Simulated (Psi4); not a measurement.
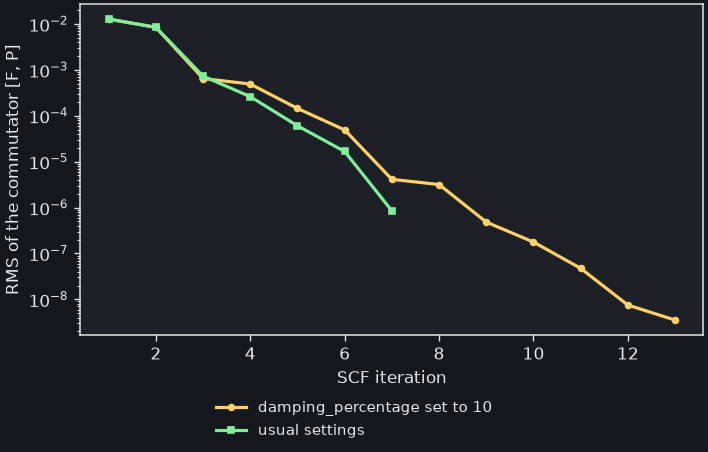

Two SCF runs that differ in one setting.
The run: CH₅BF (SMILES [BH3-]CF) (charge −1), by UKS BHLYP, 6-31G in Psi4.

Q: Which runs converged, and in how many iterations?

A: “usual settings” converged in 7 iterations. “damping_percentage set to 10” converged in 13 iterations. Damping keeps part of the old density at each step, which slows an SCF that didn't need it. Both end at the same energy within 1 meV.

Time and hardware: of two timed runs behind this (inputs of 8 atoms), the shorter took 30 s of wall time and the longer 32 s, on one thread of Intel Xeon Platinum 8259CL (Skylake/Cascade Lake). The hosts were shared with other jobs.
